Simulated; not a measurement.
Molecular dynamics, with input and output: InH₂ClO₂ (part 1 of 4)

System: InH₂ClO₂.
Method: RKS B3LYP-D4/def2-SVP.

It belongs to a series of runs on one base structure; here: dynamics from the start. Figures and captions count atoms from 1; the log counts them from 0 in places.

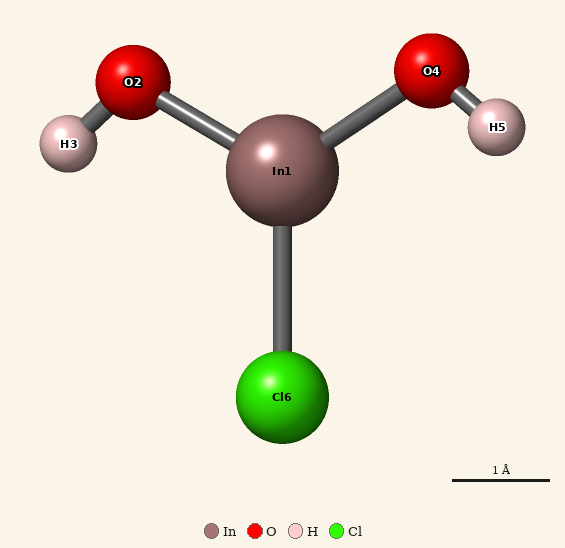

Fig. 1: The input geometry (ball-and-stick view, seen at a tilt; atoms are numbered from 1 in the order of the input). Sticks mark near contacts.

### Input file
```yaml
crystal:
  periodic: [false, false, false]
  atoms:
    - { symbol: In, position_ang: [0.07362, -0.205212, 0.12586] }
    - { symbol: O, position_ang: [-0.103268, -0.051288, 2.102449] }
    - { symbol: H, position_ang: [-1.033075, 0.03492, 2.360818] }
    - { symbol: O, position_ang: [1.863704, -0.402626, -0.721746] }
    - { symbol: H, position_ang: [1.785882, -0.457541, -1.68595] }
    - { symbol: Cl, position_ang: [-1.862863, -0.151553, -1.229231] }
basis:
  gaussian: { orbitals: def2-SVP }
hamiltonian:
  xc: b3lyp
  dispersion: d4
md:
  timestep: 0.5
  n_steps: 300
  ensemble: nvt_nose_hoover
  temperature: 700.0
  initial_velocities: maxwell_boltzmann
  seed: 267698
  masses: [{ species: H, mass: 2.014 }]
```

Hardware: 1 thread of Arm Neoverse V2, 24 GiB of memory available, shared host.

Command:
```bash
dft run input.yaml --threads 1 --pin off --max-ram 2048MiB --backend cpu --events-out ev --progress --plain --runs-dir out
```

### Log
```
Engine: dft, aarch64-unknown-linux-gnu
Functional definition: B3LYP
  parameter a0 = 0.2
  parameter ax = 0.72
  parameter ac = 0.81
  exchange = (1 - a0 - ax)*slater_x + ax*b88_x + a0*exact_x
  correlation = (1 - ac)*vwn_rpa_c + ac*lyp_c
925 factors; integrals over basis functions are off by at most 2.4e-4 eV
mean field evaluation 1: about -21808.1667 eV, gradient 7.8e1 eV
mean field evaluation 2: about -21738.1103 eV, gradient 1.9e2 eV
mean field evaluation 4: about -21819.4388 eV, gradient 1.2e1 eV
mean field evaluation 8: about -21819.8067 eV, gradient 8.7e-2 eV
mean field -21819.80670218 eV, -801.8631063090 hartree, gradient 4.6e-5 eV, S^2 0.000000; 0 other end points of the search recorded, 0 dependent functions left out
the calculation of the forces begins
reference -21819.80694979 eV, -801.8631154084 hartree; 28, 28 occupied and 54, 54 virtual orbitals, 925 factors
md step     0: t =     0.00 fs  T =   700.0 K  F+E_penalty+E_count = -21819.98961983 eV  E_kin = 0.361928 eV  conserved = -21819.62769183 eV  (25 SCF iters)
these checks for a lower state are left out or cut short: starts, cluster_reference, orbital_swaps, neighbouring_geometries, increment
925 factors; integrals over basis functions are off by at most 2.5e-4 eV
mean field evaluation 16: about -21819.8028 eV, gradient 7.7e-1 eV
mean field -21819.80516200 eV, -801.8630497082 hartree, gradient 8.3e-6 eV, S^2 0.000000; 0 other end points of the search recorded, 0 dependent functions left out
the calculation of the forces begins
reference -21819.80540964 eV, -801.8630588089 hartree; 28, 28 occupied and 54, 54 virtual orbitals, 925 factors
md step     1: t =     0.50 fs  T =   697.1 K  F+E_penalty+E_count = -21819.98811177 eV  E_kin = 0.360439 eV  conserved = -21819.62767250 eV  (29 SCF iters)
[... from here on the SCF iterations and repeated set-up lines of each step are left out, up to the last step ...]
md step     2: t =     1.00 fs  T =   689.1 K  F+E_penalty+E_count = -21819.98392305 eV  E_kin = 0.356301 eV  conserved = -21819.62762207 eV  (28 SCF iters)
md step     3: t =     1.50 fs  T =   677.5 K  F+E_penalty+E_count = -21819.97784695 eV  E_kin = 0.350292 eV  conserved = -21819.62755541 eV  (27 SCF iters)
md step     4: t =     2.00 fs  T =   664.3 K  F+E_penalty+E_count = -21819.97093916 eV  E_kin = 0.343452 eV  conserved = -21819.62748875 eV  (28 SCF iters)
md step     5: t =     2.50 fs  T =   651.5 K  F+E_penalty+E_count = -21819.96426283 eV  E_kin = 0.336830 eV  conserved = -21819.62743562 eV  (28 SCF iters)
md step     6: t =     3.00 fs  T =   640.7 K  F+E_penalty+E_count = -21819.95866700 eV  E_kin = 0.331267 eV  conserved = -21819.62740583 eV  (27 SCF iters)
md step     7: t =     3.50 fs  T =   632.9 K  F+E_penalty+E_count = -21819.95462892 eV  E_kin = 0.327235 eV  conserved = -21819.62740424 eV  (28 SCF iters)
md step     8: t =     4.00 fs  T =   628.1 K  F+E_penalty+E_count = -21819.95217587 eV  E_kin = 0.324762 eV  conserved = -21819.62743022 eV  (28 SCF iters)
md step     9: t =     4.50 fs  T =   625.6 K  F+E_penalty+E_count = -21819.95089162 eV  E_kin = 0.323437 eV  conserved = -21819.62747833 eV  (27 SCF iters)
md step    10: t =     5.00 fs  T =   623.7 K  F+E_penalty+E_count = -21819.95000387 eV  E_kin = 0.322497 eV  conserved = -21819.62753909 eV  (28 SCF iters)
md step    11: t =     5.50 fs  T =   620.8 K  F+E_penalty+E_count = -21819.94854419 eV  E_kin = 0.320989 eV  conserved = -21819.62759859 eV  (28 SCF iters)
md step    12: t =     6.00 fs  T =   615.0 K  F+E_penalty+E_count = -21819.94556834 eV  E_kin = 0.317983 eV  conserved = -21819.62764142 eV  (28 SCF iters)
md step    13: t =     6.50 fs  T =   605.0 K  F+E_penalty+E_count = -21819.94040142 eV  E_kin = 0.312818 eV  conserved = -21819.62765338 eV  (28 SCF iters)
md step    14: t =     7.00 fs  T =   590.5 K  F+E_penalty+E_count = -21819.93285724 eV  E_kin = 0.305317 eV  conserved = -21819.62762641 eV  (28 SCF iters)
md step    15: t =     7.50 fs  T =   572.3 K  F+E_penalty+E_count = -21819.92335976 eV  E_kin = 0.295902 eV  conserved = -21819.62756250 eV  (27 SCF iters)
md step    16: t =     8.00 fs  T =   552.3 K  F+E_penalty+E_count = -21819.91290085 eV  E_kin = 0.285548 eV  conserved = -21819.62747724 eV  (28 SCF iters)
md step    17: t =     8.50 fs  T =   532.9 K  F+E_penalty+E_count = -21819.90280024 eV  E_kin = 0.275552 eV  conserved = -21819.62739543 eV  (29 SCF iters)
md step    18: t =     9.00 fs  T =   516.7 K  F+E_penalty+E_count = -21819.89431878 eV  E_kin = 0.267147 eV  conserved = -21819.62734389 eV  (27 SCF iters)
md step    19: t =     9.50 fs  T =   505.0 K  F+E_penalty+E_count = -21819.88824864 eV  E_kin = 0.261108 eV  conserved = -21819.62734017 eV  (28 SCF iters)
md step    20: t =    10.00 fs  T =   498.0 K  F+E_penalty+E_count = -21819.88464686 eV  E_kin = 0.257493 eV  conserved = -21819.62738470 eV  (27 SCF iters)
md step    21: t =    10.50 fs  T =   494.4 K  F+E_penalty+E_count = -21819.88282940 eV  E_kin = 0.255634 eV  conserved = -21819.62746029 eV  (30 SCF iters)
md step    22: t =    11.00 fs  T =   492.0 K  F+E_penalty+E_count = -21819.88163027 eV  E_kin = 0.254392 eV  conserved = -21819.62754020 eV  (29 SCF iters)
md step    23: t =    11.50 fs  T =   488.5 K  F+E_penalty+E_count = -21819.87981045 eV  E_kin = 0.252555 eV  conserved = -21819.62759892 eV  (29 SCF iters)
md step    24: t =    12.00 fs  T =   482.0 K  F+E_penalty+E_count = -21819.87645175 eV  E_kin = 0.249219 eV  conserved = -21819.62762075 eV  (30 SCF iters)
md step    25: t =    12.50 fs  T =   472.0 K  F+E_penalty+E_count = -21819.87120330 eV  E_kin = 0.244036 eV  conserved = -21819.62760349 eV  (30 SCF iters)
md step    26: t =    13.00 fs  T =   458.9 K  F+E_penalty+E_count = -21819.86432743 eV  E_kin = 0.237259 eV  conserved = -21819.62755540 eV  (30 SCF iters)
md step    27: t =    13.50 fs  T =   444.1 K  F+E_penalty+E_count = -21819.85657545 eV  E_kin = 0.229624 eV  conserved = -21819.62749114 eV  (30 SCF iters)
md step    28: t =    14.00 fs  T =   429.6 K  F+E_penalty+E_count = -21819.84896106 eV  E_kin = 0.222130 eV  conserved = -21819.62742673 eV  (30 SCF iters)
md step    29: t =    14.50 fs  T =   417.3 K  F+E_penalty+E_count = -21819.84250737 eV  E_kin = 0.215785 eV  conserved = -21819.62737601 eV  (25 SCF iters)
md step    30: t =    15.00 fs  T =   408.8 K  F+E_penalty+E_count = -21819.83802419 eV  E_kin = 0.211390 eV  conserved = -21819.62734874 eV  (24 SCF iters)
md step    31: t =    15.50 fs  T =   405.0 K  F+E_penalty+E_count = -21819.83594950 eV  E_kin = 0.209379 eV  conserved = -21819.62734973 eV  (24 SCF iters)
md step    32: t =    16.00 fs  T =   405.7 K  F+E_penalty+E_count = -21819.83626995 eV  E_kin = 0.209739 eV  conserved = -21819.62737877 eV  (24 SCF iters)
md step    33: t =    16.50 fs  T =   410.1 K  F+E_penalty+E_count = -21819.83852375 eV  E_kin = 0.212015 eV  conserved = -21819.62743079 eV  (24 SCF iters)
md step    34: t =    17.00 fs  T =   416.6 K  F+E_penalty+E_count = -21819.84188347 eV  E_kin = 0.215388 eV  conserved = -21819.62749626 eV  (29 SCF iters)
md step    35: t =    17.50 fs  T =   423.2 K  F+E_penalty+E_count = -21819.84531146 eV  E_kin = 0.218835 eV  conserved = -21819.62756198 eV  (29 SCF iters)
md step    36: t =    18.00 fs  T =   428.1 K  F+E_penalty+E_count = -21819.84777274 eV  E_kin = 0.221336 eV  conserved = -21819.62761275 eV  (29 SCF iters)
md step    37: t =    18.50 fs  T =   429.6 K  F+E_penalty+E_count = -21819.84847630 eV  E_kin = 0.222114 eV  conserved = -21819.62763447 eV  (29 SCF iters)
md step    38: t =    19.00 fs  T =   427.1 K  F+E_penalty+E_count = -21819.84709505 eV  E_kin = 0.220849 eV  conserved = -21819.62761816 eV  (27 SCF iters)
md step    39: t =    19.50 fs  T =   421.3 K  F+E_penalty+E_count = -21819.84389889 eV  E_kin = 0.217809 eV  conserved = -21819.62756485 eV  (29 SCF iters)
md step    40: t =    20.00 fs  T =   413.6 K  F+E_penalty+E_count = -21819.83973185 eV  E_kin = 0.213825 eV  conserved = -21819.62748777 eV  (29 SCF iters)
md step    41: t =    20.50 fs  T =   406.3 K  F+E_penalty+E_count = -21819.83580048 eV  E_kin = 0.210080 eV  conserved = -21819.62741045 eV  (29 SCF iters)
md step    42: t =    21.00 fs  T =   401.8 K  F+E_penalty+E_count = -21819.83330720 eV  E_kin = 0.207749 eV  conserved = -21819.62735934 eV  (29 SCF iters)
md step    43: t =    21.50 fs  T =   401.5 K  F+E_penalty+E_count = -21819.83304383 eV  E_kin = 0.207607 eV  conserved = -21819.62735328 eV  (30 SCF iters)
md step    44: t =    22.00 fs  T =   405.7 K  F+E_penalty+E_count = -21819.83510357 eV  E_kin = 0.209745 eV  conserved = -21819.62739517 eV  (30 SCF iters)
md step    45: t =    22.50 fs  T =   413.0 K  F+E_penalty+E_count = -21819.83883613 eV  E_kin = 0.213529 eV  conserved = -21819.62747053 eV  (29 SCF iters)
md step    46: t =    23.00 fs  T =   421.3 K  F+E_penalty+E_count = -21819.84306695 eV  E_kin = 0.217811 eV  conserved = -21819.62755405 eV  (29 SCF iters)
md step    47: t =    23.50 fs  T =   428.0 K  F+E_penalty+E_count = -21819.84648417 eV  E_kin = 0.221302 eV  conserved = -21819.62762009 eV  (28 SCF iters)
md step    48: t =    24.00 fs  T =   431.2 K  F+E_penalty+E_count = -21819.84803602 eV  E_kin = 0.222970 eV  conserved = -21819.62765157 eV  (29 SCF iters)
md step    49: t =    24.50 fs  T =   429.9 K  F+E_penalty+E_count = -21819.84720142 eV  E_kin = 0.222294 eV  conserved = -21819.62764393 eV  (29 SCF iters)
md step    50: t =    25.00 fs  T =   424.3 K  F+E_penalty+E_count = -21819.84407046 eV  E_kin = 0.219358 eV  conserved = -21819.62760369 eV  (29 SCF iters)
md step    51: t =    25.50 fs  T =   415.4 K  F+E_penalty+E_count = -21819.83925079 eV  E_kin = 0.214755 eV  conserved = -21819.62754428 eV  (29 SCF iters)
md step    52: t =    26.00 fs  T =   405.0 K  F+E_penalty+E_count = -21819.83366214 eV  E_kin = 0.209387 eV  conserved = -21819.62748124 eV  (29 SCF iters)
md step    53: t =    26.50 fs  T =   395.0 K  F+E_penalty+E_count = -21819.82829241 eV  E_kin = 0.204228 eV  conserved = -21819.62742859 eV  (30 SCF iters)
md step    54: t =    27.00 fs  T =   387.0 K  F+E_penalty+E_count = -21819.82397353 eV  E_kin = 0.200100 eV  conserved = -21819.62739665 eV  (29 SCF iters)
md step    55: t =    27.50 fs  T =   382.0 K  F+E_penalty+E_count = -21819.82121385 eV  E_kin = 0.197508 eV  conserved = -21819.62739115 eV  (30 SCF iters)
md step    56: t =    28.00 fs  T =   380.1 K  F+E_penalty+E_count = -21819.82010409 eV  E_kin = 0.196541 eV  conserved = -21819.62741289 eV  (30 SCF iters)
md step    57: t =    28.50 fs  T =   380.8 K  F+E_penalty+E_count = -21819.82030256 eV  E_kin = 0.196863 eV  conserved = -21819.62745802 eV  (27 SCF iters)
md step    58: t =    29.00 fs  T =   382.5 K  F+E_penalty+E_count = -21819.82109822 eV  E_kin = 0.197773 eV  conserved = -21819.62751826 eV  (30 SCF iters)
md step    59: t =    29.50 fs  T =   383.6 K  F+E_penalty+E_count = -21819.82154619 eV  E_kin = 0.198337 eV  conserved = -21819.62758139 eV  (30 SCF iters)
md step    60: t =    30.00 fs  T =   382.2 K  F+E_penalty+E_count = -21819.82066443 eV  E_kin = 0.197589 eV  conserved = -21819.62763282 eV  (30 SCF iters)
md step    61: t =    30.50 fs  T =   376.7 K  F+E_penalty+E_count = -21819.81766694 eV  E_kin = 0.194753 eV  conserved = -21819.62765827 eV  (30 SCF iters)
md step    62: t =    31.00 fs  T =   366.5 K  F+E_penalty+E_count = -21819.81218929 eV  E_kin = 0.189475 eV  conserved = -21819.62764686 eV  (29 SCF iters)
md step    63: t =    31.50 fs  T =   351.9 K  F+E_penalty+E_count = -21819.80444702 eV  E_kin = 0.181969 eV  conserved = -21819.62759709 eV  (29 SCF iters)
md step    64: t =    32.00 fs  T =   334.7 K  F+E_penalty+E_count = -21819.79525256 eV  E_kin = 0.173036 eV  conserved = -21819.62751918 eV  (29 SCF iters)
md step    65: t =    32.50 fs  T =   317.0 K  F+E_penalty+E_count = -21819.78584784 eV  E_kin = 0.163894 eV  conserved = -21819.62743469 eV  (29 SCF iters)
md step    66: t =    33.00 fs  T =   301.4 K  F+E_penalty+E_count = -21819.77756522 eV  E_kin = 0.155850 eV  conserved = -21819.62737039 eV  (24 SCF iters)
md step    67: t =    33.50 fs  T =   289.9 K  F+E_penalty+E_count = -21819.77141373 eV  E_kin = 0.149892 eV  conserved = -21819.62734805 eV  (24 SCF iters)
md step    68: t =    34.00 fs  T =   283.1 K  F+E_penalty+E_count = -21819.76774481 eV  E_kin = 0.146366 eV  conserved = -21819.62737500 eV  (24 SCF iters)
md step    69: t =    34.50 fs  T =   280.2 K  F+E_penalty+E_count = -21819.76614006 eV  E_kin = 0.144868 eV  conserved = -21819.62744063 eV  (24 SCF iters)
md step    70: t =    35.00 fs  T =   279.3 K  F+E_penalty+E_count = -21819.76557269 eV  E_kin = 0.144396 eV  conserved = -21819.62752110 eV  (24 SCF iters)
md step    71: t =    35.50 fs  T =   277.9 K  F+E_penalty+E_count = -21819.76477227 eV  E_kin = 0.143707 eV  conserved = -21819.62758952 eV  (24 SCF iters)
md step    72: t =    36.00 fs  T =   274.1 K  F+E_penalty+E_count = -21819.76264122 eV  E_kin = 0.141722 eV  conserved = -21819.62762593 eV  (29 SCF iters)
md step    73: t =    36.50 fs  T =   266.6 K  F+E_penalty+E_count = -21819.75857112 eV  E_kin = 0.137838 eV  conserved = -21819.62762251 eV  (25 SCF iters)
md step    74: t =    37.00 fs  T =   255.4 K  F+E_penalty+E_count = -21819.75257383 eV  E_kin = 0.132061 eV  conserved = -21819.62758357 eV  (25 SCF iters)
md step    75: t =    37.50 fs  T =   241.7 K  F+E_penalty+E_count = -21819.74522455 eV  E_kin = 0.124951 eV  conserved = -21819.62752161 eV  (25 SCF iters)
md step    76: t =    38.00 fs  T =   227.1 K  F+E_penalty+E_count = -21819.73747267 eV  E_kin = 0.117440 eV  conserved = -21819.62745244 eV  (25 SCF iters)
md step    77: t =    38.50 fs  T =   213.9 K  F+E_penalty+E_count = -21819.73039490 eV  E_kin = 0.110589 eV  conserved = -21819.62739108 eV  (25 SCF iters)
md step    78: t =    39.00 fs  T =   203.8 K  F+E_penalty+E_count = -21819.72495568 eV  E_kin = 0.105352 eV  conserved = -21819.62734923 eV  (29 SCF iters)
md step    79: t =    39.50 fs  T =   198.0 K  F+E_penalty+E_count = -21819.72181747 eV  E_kin = 0.102388 eV  conserved = -21819.62733402 eV  (25 SCF iters)
md step    80: t =    40.00 fs  T =   197.2 K  F+E_penalty+E_count = -21819.72122324 eV  E_kin = 0.101940 eV  conserved = -21819.62734767 eV  (25 SCF iters)
md step    81: t =    40.50 fs  T =   200.8 K  F+E_penalty+E_count = -21819.72295897 eV  E_kin = 0.103801 eV  conserved = -21819.62738750 eV  (25 SCF iters)
md step    82: t =    41.00 fs  T =   207.6 K  F+E_penalty+E_count = -21819.72639660 eV  E_kin = 0.107353 eV  conserved = -21819.62744616 eV  (25 SCF iters)
md step    83: t =    41.50 fs  T =   216.0 K  F+E_penalty+E_count = -21819.73061361 eV  E_kin = 0.111689 eV  conserved = -21819.62751213 eV  (26 SCF iters)
md step    84: t =    42.00 fs  T =   224.0 K  F+E_penalty+E_count = -21819.73457957 eV  E_kin = 0.115791 eV  conserved = -21819.62757083 eV  (26 SCF iters)
md step    85: t =    42.50 fs  T =   229.7 K  F+E_penalty+E_count = -21819.73738932 eV  E_kin = 0.118771 eV  conserved = -21819.62760693 eV  (26 SCF iters)
md step    86: t =    43.00 fs  T =   232.3 K  F+E_penalty+E_count = -21819.73850341 eV  E_kin = 0.120099 eV  conserved = -21819.62760815 eV  (26 SCF iters)
md step    87: t =    43.50 fs  T =   231.7 K  F+E_penalty+E_count = -21819.73793524 eV  E_kin = 0.119788 eV  conserved = -21819.62757010 eV  (25 SCF iters)
md step    88: t =    44.00 fs  T =   229.1 K  F+E_penalty+E_count = -21819.73631125 eV  E_kin = 0.118457 eV  conserved = -21819.62750024 eV  (24 SCF iters)
md step    89: t =    44.50 fs  T =   226.7 K  F+E_penalty+E_count = -21819.73474554 eV  E_kin = 0.117197 eV  conserved = -21819.62741850 eV  (24 SCF iters)
md step    90: t =    45.00 fs  T =   226.8 K  F+E_penalty+E_count = -21819.73452520 eV  E_kin = 0.117271 eV  conserved = -21819.62735224 eV  (24 SCF iters)
md step    91: t =    45.50 fs  T =   231.5 K  F+E_penalty+E_count = -21819.73668673 eV  E_kin = 0.119694 eV  conserved = -21819.62732616 eV  (24 SCF iters)
md step    92: t =    46.00 fs  T =   241.5 K  F+E_penalty+E_count = -21819.74163698 eV  E_kin = 0.124866 eV  conserved = -21819.62735162 eV  (24 SCF iters)
md step    93: t =    46.50 fs  T =   256.1 K  F+E_penalty+E_count = -21819.74897922 eV  E_kin = 0.132403 eV  conserved = -21819.62742123 eV  (24 SCF iters)
md step    94: t =    47.00 fs  T =   273.2 K  F+E_penalty+E_count = -21819.75762502 eV  E_kin = 0.141245 eV  conserved = -21819.62751208 eV  (29 SCF iters)
md step    95: t =    47.50 fs  T =   290.1 K  F+E_penalty+E_count = -21819.76614442 eV  E_kin = 0.149991 eV  conserved = -21819.62759554 eV  (29 SCF iters)
md step    96: t =    48.00 fs  T =   304.3 K  F+E_penalty+E_count = -21819.77320656 eV  E_kin = 0.157333 eV  conserved = -21819.62764860 eV  (28 SCF iters)
md step    97: t =    48.50 fs  T =   314.1 K  F+E_penalty+E_count = -21819.77794262 eV  E_kin = 0.162408 eV  conserved = -21819.62766036 eV  (28 SCF iters)
md step    98: t =    49.00 fs  T =   319.1 K  F+E_penalty+E_count = -21819.78012490 eV  E_kin = 0.164983 eV  conserved = -21819.62763308 eV  (28 SCF iters)
md step    99: t =    49.50 fs  T =   320.0 K  F+E_penalty+E_count = -21819.78014275 eV  E_kin = 0.165429 eV  conserved = -21819.62757855 eV  (28 SCF iters)
md step   100: t =    50.00 fs  T =   318.3 K  F+E_penalty+E_count = -21819.77882583 eV  E_kin = 0.164556 eV  conserved = -21819.62751292 eV  (29 SCF iters)
md step   101: t =    50.50 fs  T =   316.0 K  F+E_penalty+E_count = -21819.77719281 eV  E_kin = 0.163365 eV  conserved = -21819.62745223 eV  (26 SCF iters)
md step   102: t =    51.00 fs  T =   314.9 K  F+E_penalty+E_count = -21819.77619689 eV  E_kin = 0.162797 eV  conserved = -21819.62740927 eV  (29 SCF iters)
md step   103: t =    51.50 fs  T =   316.3 K  F+E_penalty+E_count = -21819.77651785 eV  E_kin = 0.163526 eV  conserved = -21819.62739215 eV  (30 SCF iters)
md step   104: t =    52.00 fs  T =   320.7 K  F+E_penalty+E_count = -21819.77842729 eV  E_kin = 0.165823 eV  conserved = -21819.62740409 eV  (30 SCF iters)
md step   105: t =    52.50 fs  T =   327.8 K  F+E_penalty+E_count = -21819.78173617 eV  E_kin = 0.169505 eV  conserved = -21819.62744288 eV  (30 SCF iters)
md step   106: t =    53.00 fs  T =   336.5 K  F+E_penalty+E_count = -21819.78582764 eV  E_kin = 0.173966 eV  conserved = -21819.62750158 eV  (30 SCF iters)
md step   107: t =    53.50 fs  T =   344.8 K  F+E_penalty+E_count = -21819.78977020 eV  E_kin = 0.178286 eV  conserved = -21819.62756870 eV  (29 SCF iters)
md step   108: t =    54.00 fs  T =   350.9 K  F+E_penalty+E_count = -21819.79250337 eV  E_kin = 0.181418 eV  conserved = -21819.62762929 eV  (28 SCF iters)
md step   109: t =    54.50 fs  T =   352.8 K  F+E_penalty+E_count = -21819.79307615 eV  E_kin = 0.182423 eV  conserved = -21819.62766728 eV  (29 SCF iters)
md step   110: t =    55.00 fs  T =   349.5 K  F+E_penalty+E_count = -21819.79089998 eV  E_kin = 0.180720 eV  conserved = -21819.62766923 eV  (29 SCF iters)
md step   111: t =    55.50 fs  T =   341.0 K  F+E_penalty+E_count = -21819.78595517 eV  E_kin = 0.176288 eV  conserved = -21819.62762944 eV  (29 SCF iters)
md step   112: t =    56.00 fs  T =   328.3 K  F+E_penalty+E_count = -21819.77887342 eV  E_kin = 0.169746 eV  conserved = -21819.62755431 eV  (30 SCF iters)
md step   113: t =    56.50 fs  T =   313.8 K  F+E_penalty+E_count = -21819.77083081 eV  E_kin = 0.162244 eV  conserved = -21819.62746334 eV  (30 SCF iters)
md step   114: t =    57.00 fs  T =   300.1 K  F+E_penalty+E_count = -21819.76323926 eV  E_kin = 0.155167 eV  conserved = -21819.62738511 eV  (30 SCF iters)
md step   115: t =    57.50 fs  T =   289.5 K  F+E_penalty+E_count = -21819.75730954 eV  E_kin = 0.149701 eV  conserved = -21819.62734618 eV  (30 SCF iters)
md step   116: t =    58.00 fs  T =   283.2 K  F+E_penalty+E_count = -21819.75364422 eV  E_kin = 0.146439 eV  conserved = -21819.62736011 eV  (30 SCF iters)
md step   117: t =    58.50 fs  T =   280.8 K  F+E_penalty+E_count = -21819.75203095 eV  E_kin = 0.145182 eV  conserved = -21819.62742090 eV  (30 SCF iters)
md step   118: t =    59.00 fs  T =   280.5 K  F+E_penalty+E_count = -21819.75153197 eV  E_kin = 0.145018 eV  conserved = -21819.62750572 eV  (29 SCF iters)
md step   119: t =    59.50 fs  T =   279.8 K  F+E_penalty+E_count = -21819.75083095 eV  E_kin = 0.144663 eV  conserved = -21819.62758497 eV  (27 SCF iters)
```

The B3LYP-D4/def2-SVP dynamics run behind this (6 atoms in its input) needed 16 min of wall time on one thread of Arm Neoverse V2. The machine was shared, and the program was a development build.
